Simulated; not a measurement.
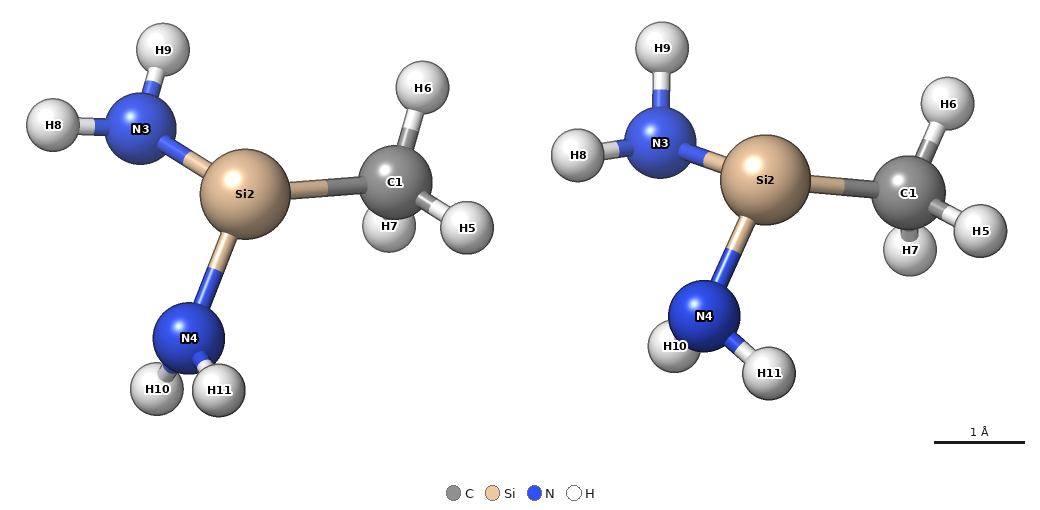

Two geometries of CH$_{7}$N$_{2}$Si (multiplicity 2) (coarse preliminary run), drawn at one scale. One is the start of a relaxation, the other its converged end. Style: ball-and-stick. Shown at a tilt.

These are results of UKS PBE-D4/def2-SVP, not measurements. Set-up: force threshold 0.03 eV/Å; at most 200 steps.

### Which of the two is the end point?

The left one is the relaxed one. The start comes from a force field. Over 9 accepted moves (10 points after the start) the energy falls by 0.835 eV. The largest force component goes from 3.7 to 0.019 eV/Å. The line search rejected the trial step at point 7 of the run, counted from 0. The atom that moves furthest after the best rigid fit is H11 (0.62 Å). Largest moves by element: H 0.62 Å, N 0.26 Å, C 0.17 Å, Si 0.16 Å. Among the contacts that change: C1–Si2 1.774 → 1.908 Å, Si2–N3 1.692 → 1.758 Å, N4–H10 1.078 → 1.025 Å, N3–H9 1.067 → 1.024 Å. Bond angles that change, for instance: Si2–N4–H10 101.8° → 121.3°, Si2–N3–H8 104.4° → 117.3°, Si2–N4–H11 109.3° → 121.2°.

Run time: a run of the calculation behind this (11 atoms in its input) needed 16 s of wall time on 4 threads of Arm Neoverse V2. The command was `dft run in.yaml --threads 4 --pin off --events-out ev --progress --plain --max-ram 10444MiB`. The host was shared, so the time is rough. The program was a development build.
